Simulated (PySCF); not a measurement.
# GeI4, SMILES `I[Ge](I)(I)I`: electronic structure

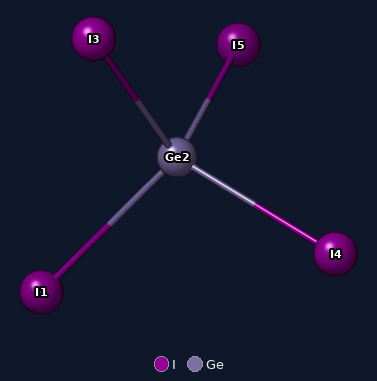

The molecule, with its atoms numbered as below. No frequency check shows the geometry to be a minimum.

Geometry (Å), atoms numbered from 1:

```
I1       1.4790   -1.8446    0.9845
Ge2      0.0011   -0.0001   -0.0007
I3       1.4790    1.8447   -0.9842
I4      -1.4792   -0.9849   -1.8436
I5      -1.4794    0.9849    1.8437
```

Part 1: Bonding charge

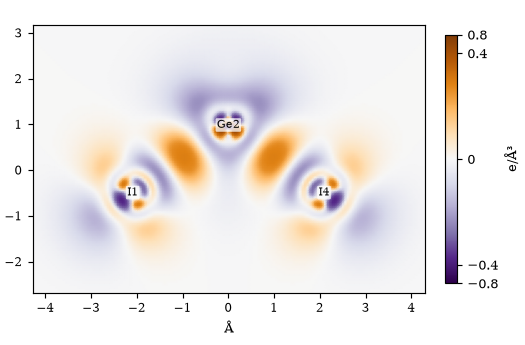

Deformation density (molecule less spherical, spin-averaged free atoms) in the plane of I1, Ge2 and I4; colour scale in e/Å³, logarithmic beyond ±0.1; orange: gain, purple: loss.

Computed with PySCF, ωB97X/def2-TZVP, geometry: GFN2-xTB. Core potentials replace the inner electrons of I; spin–orbit coupling isn't included.

Q: Describe the bonding that the map shows.

A: I1–Ge2 and Ge2–I4: +0.13 e/Å³ at the bond critical point (bond length 2.56 Å, Mayer order 1.1). In all, 1.2 electrons gather in the regions of gain relative to the promolecule. A small or negative value marks a very polar bond, one between electron-rich atoms, whose free-atom densities already overlap strongly, a long bond to a heavier atom, or a closed-shell contact such as a hydrogen bond.

Part 2: Bond critical points

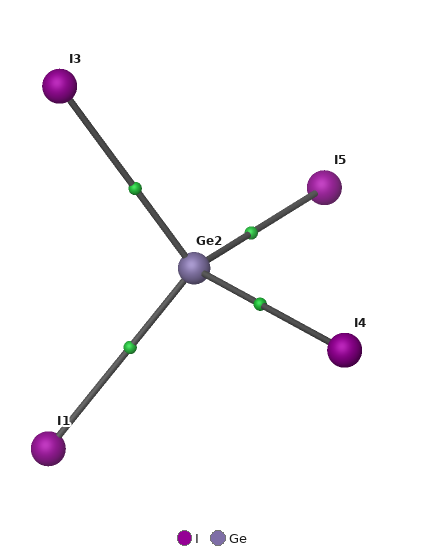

Molecular graph of the electron density (QTAIM): bond paths, bond critical points (green), ring points (magenta, if any); weak paths are dashed.

Q: How many critical points of each kind are there, and does the count close?

A: 5 nuclei, 4 bond, 0 ring and 0 cage critical points: 5 − 4 + 0 − 0 = 1, as the Poincaré–Hopf relation requires.

Q: Tabulate density, Laplacian, ellipticity and energy density at the bond critical points (atomic units).

A:
| bond | length (Å) | ρ (a.u.) | ∇²ρ (a.u.) | ε | H (a.u.) |
| --- | --- | --- | --- | --- | --- |
| Ge2–I3 (4 alike) | 2.560 | 0.080 | −0.04 | 0.00 | −0.035 |

Q: What kind of interaction is Ge2–I3?

A: Shared-shell (covalent): ρ = 0.080, ∇²ρ = −0.04, H = −0.035 a.u.

Part 3: Local ionisation energy

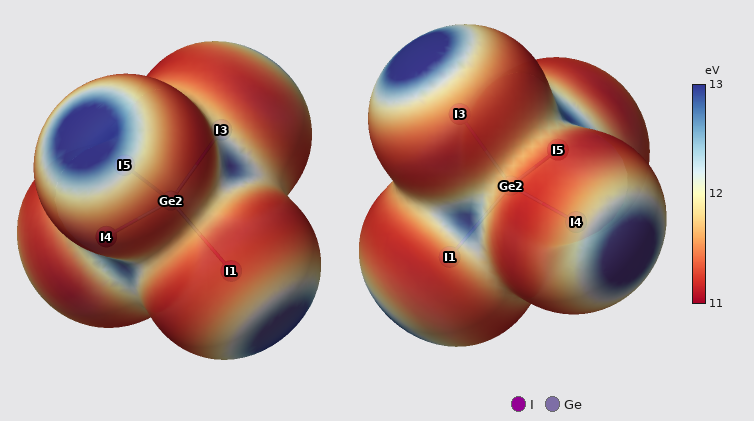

Average local ionisation energy on the surface of electron density 0.001 a.u. (back view left, front view right).

Q: Where are the most loosely bound electrons on this surface?

A: The lowest value is 11.1 eV, 2.4 Å from I5, and at like points elsewhere. For comparison, the highest occupied orbital lies at −10.0 eV.

Q: What volume does the surface enclose, and what is the dipole moment?

A: About 230 Å³; the dipole moment is 0.0 D.

Part 4: In an electric field

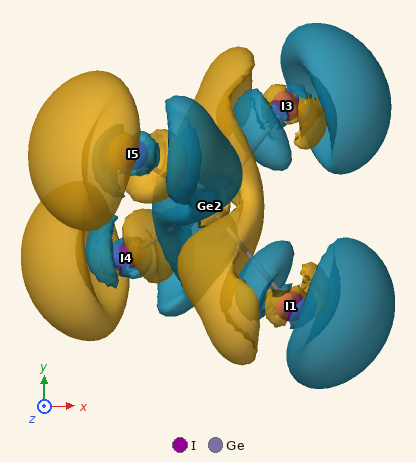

Change of the electron density in a uniform field of 0.21 V/Å, surfaces at ±0.0015 e/Å³ (yellow: gain, teal: loss).

Level of theory: ωB97X/def2-TZVP (PySCF), at a geometry from GFN2-xTB. Core potentials replace the inner electrons of I; spin–orbit coupling isn't included. A basis without diffuse functions makes polarisabilities too small.

Q: Along which Cartesian direction does the field point?

A: Along +x: electrons gather on the −x side, against the field.

Q: How large is the response?

A: The induced dipole is 1.69 D (along the field); α along this axis, from the fields in both directions, is 166 bohr³ (24.6 Å³).

Q: Which atoms gain and lose the most charge?

A: Electrons gather most on I4 and I5 alike (Hirshfeld charge changes by −0.028 e) and leave I1 and I3 alike most (+0.029 e); 0.119 electrons are displaced in all.

Timing: of two timed runs behind this (inputs of 5 atoms), the shorter needed 40 s of wall time and the longer 2.3 min, on one thread of Intel Xeon at 2.8 GHz (Skylake/Cascade Lake). The hosts were shared with other jobs, which can slow a run.
